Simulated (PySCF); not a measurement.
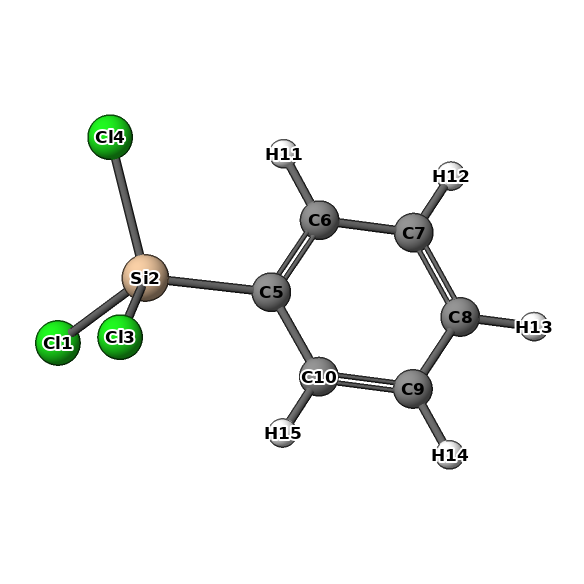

The questions are on isotropic NMR shieldings of the C atoms. Computed geometry: PBE0-D3(BJ)/def2-SVP optimisation. No frequency run is at hand to confirm it as a minimum. Properties computed with GIAO PBE0/pcSseg-1 NMR shielding, non-relativistic, gas phase (PySCF 2.14.0).

Question: Which C atom is the most shielded (lowest chemical shift)?

Answer: C7 (50.8 ppm).

Question: Which C atom is the least shielded (highest chemical shift)?

Answer: C10 (45.0 ppm).

Question: How wide is the range of C shifts?

Answer: 5.8 ppm.

Give the isotropic NMR shieldings of the C atoms atom by atom.

```json
{"atom": "C5", "σ (ppm)": "47.3"}
{"atom": "C6", "σ (ppm)": "45.2"}
{"atom": "C7", "σ (ppm)": "50.8"}
{"atom": "C8", "σ (ppm)": "45.8"}
{"atom": "C9", "σ (ppm)": "50.3"}
{"atom": "C10", "σ (ppm)": "45.0"}
```

Run time: the PBE0/pcSseg-1 NMR shielding run behind this (15 atoms in its input) took 45 s on one thread (processor not recorded).
